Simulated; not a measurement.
# KTiBe2F6 (element-swapped structure): how the settings move a single-point run, part 2 of 2

Aim: see which settings change the result for KTiBe2F6 (element-swapped structure), by how much, and at what cost.

Reference level DFT PBE, plane waves, PAW, scalar-relativistic, no spin polarisation. The steps go on from the part before.

### 6 A run with other settings

input.yaml reads:

```yaml
crystal:
  lattice:
    - [0.0, 3.893765, 3.893765]
    - [3.893765, 0.0, 3.893765]
    - [3.893765, 3.893765, 0.0]
  atoms:
    - { symbol: F, position: [0.7807, 0.2193, 0.2193] }
    - { symbol: F, position: [0.2193, 0.7807, 0.2193] }
    - { symbol: F, position: [0.2193, 0.7807, 0.7807] }
    - { symbol: F, position: [0.7807, 0.2193, 0.7807] }
    - { symbol: F, position: [0.2193, 0.2193, 0.7807] }
    - { symbol: F, position: [0.7807, 0.7807, 0.2193] }
    - { symbol: Ti, position: [0.0, 0.0, 0.0] }
    - { symbol: Be, position: [0.25, 0.25, 0.25] }
    - { symbol: Be, position: [0.75, 0.75, 0.75] }
    - { symbol: K, position: [0.5, 0.5, 0.5] }
  symmetry: { tolerance: 0.0003 }
kpoints:
  mp_grid: { grid: [4, 4, 4], shift: [0, 0, 0] }
magnetization:
  spin_polarized: false
scf:
  occupations: { method: fermi_dirac, width: 0.0111 }
hamiltonian:
  pseudopotentials: { kind: paw }
  xc: rpbe
basis:
  ecutwfc: 420
output:
  forces: true
  stress: true
  eigenvalues: true
total_charge: 1
```

Command:

```bash
> dft run input.yaml --threads 1 --pin off --max-ram 2560MiB --backend cpu --events-out ev --progress --plain --runs-dir out
```

What it wrote, cut to the lines that bear on the results:

```text
Warning: RAYON_NUM_THREADS=1 ignored (pool sized by the plan → 1); use --threads N
[...]
Pseudopotentials: kind: paw
Pseudopotential: F, paw, valence charge 7, recommended cutoff 420 eV (normal), F.paw
Pseudopotential: Ti, paw, valence charge 12, recommended cutoff 420 eV (normal), Ti.paw
Pseudopotential: Be, paw, valence charge 2, recommended cutoff 420 eV (normal), Be.paw
Pseudopotential: K, paw, valence charge 9, recommended cutoff 420 eV (normal), K.paw
Functional definition: RPBE
[...]
Crystal: 10 atoms, lattice volume = 118.070 Å³
Basis set: ecut = 420 eV, 2277 PW (Γ), exchange–correlation on 80×80×80 points (8 copies of the dense FFT grid, shifted against one another)
Bands: 43, of which v1, the nominal top of the filled ones, is band 33 counted from 1 (32 counted from 0)
Symmetry: 48 space group operations
Space group: Fm-3m (ITA 225), of the structure as read, at distance tolerance 1.5e-3 Å
[...]
SCF converged after 9 iterations
Free energy (F): -9098.160123 eV
[...]
E sigma→0 (E₀):  -9098.159393 eV
Entropy (-TS):   -0.001461 eV (-0.146 meV/atom)
Fermi energy:    6.722224 eV
[...]
--- Forces (eV/Å), atoms counted from 1 ---
  atom   1  F      4.84093505    -0.00000000     0.00000000
  atom   2  F      0.00000000     4.84093505    -0.00000000
  atom   3  F     -4.84093505     0.00000000    -0.00000000
  atom   4  F     -0.00000000    -4.84093505     0.00000000
  atom   5  F      0.00000000     0.00000000     4.84093505
  atom   6  F      0.00000000     0.00000000    -4.84093505
  atom   7  Ti    -0.00000000     0.00000000    -0.00000000
  atom   8  Be     0.00000000     0.00000000     0.00000000
[...]
--- Stress (GPa, compression-positive) ---
       52.911676       0.000000       0.000000
        0.000000      52.911676       0.000000
        0.000000      -0.000000      52.911676
  P = ⅓ Tr σ = 52.9117 GPa (529.117 kbar)
--- Band table (eV; the first three rows and the last of 8) ---
[...]
```

Wall time 2.8 s (1 thread of Arm Neoverse V2, shared host); peak memory 0.39 GiB.

### 7 Can this result be trusted?

The run converged and reported no error. Convergence says nothing about whether the input makes sense.

In the input, total_charge is 1. The net charge is not the one intended, so the run treats another number of electrons.

To undo it: delete total_charge (the default then holds).

A change of functional and charge puts the total energy on another scale; the pressure goes from 48.6 to 52.9 GPa and the largest force goes from 4.41 to 4.84 eV/Å.

### 8 Comparison

The summary covers parts 1 to 2.

```csv
run,ending,energy change,pressure (GPa),gap (eV),abs. moment (μB),force (eV/Å),cycles,time
reference,converged,0,48.6,0.00,0.00,4.41,7,2.4 s
"1: mixing.algorithm broyden, mixing.beta 0.3, mixing.ndim 16, preconditioner ldos, n_extra_bands 2",converged,0.0 meV/atom,48.6,0.00,0.00,4.41,16,3.6 s
"2: spin_polarized true, eigensolver.kind davidson, basis.precision f64, ecutrho_ratio 6",converged,-14.0 meV/atom,48.8,-,1.00,4.39,15,9.2 s
"3: hubbard.sites [{species: Ti, l: d, u_eff: 5.0}], hubbard.double_counting fll",converged,+424.9 meV/atom (U changed: no physical gain or loss),50.3,0.00,0.00,4.74,11,4.8 s
"4: xc rpbe, total_charge 1",converged,not comparable,52.9,0.00,0.00,4.84,9,2.8 s
```

Times don't compare one to one where runs were asked for different outputs or read a saved state (see the inputs); cycles may leave out searches for a lower state.

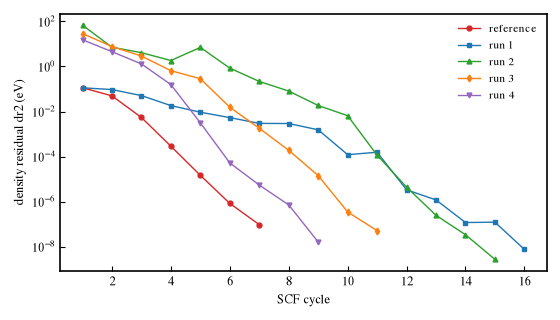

Residual by cycle in the longest SCF loop of each run; runs are numbered as in the table.

**Reading.** Of the converged runs whose energies compare with the reference's, «spin_polarized true, eigensolver.kind davidson, basis.precision f64, ecutrho_ratio 6» moves the energy most (-14.0 meV/atom). A changed U is a change of model: its shifts are not errors of convergence. The structure is not at rest: the sound run finds 49 GPa, so these are no properties of the relaxed crystal. 

The reference is no final answer either: it is run without spin, though an odd electron count or open d shells could carry moments; its mesh is coarse for a cell with so small a gap or none; the structure is made up and not relaxed.
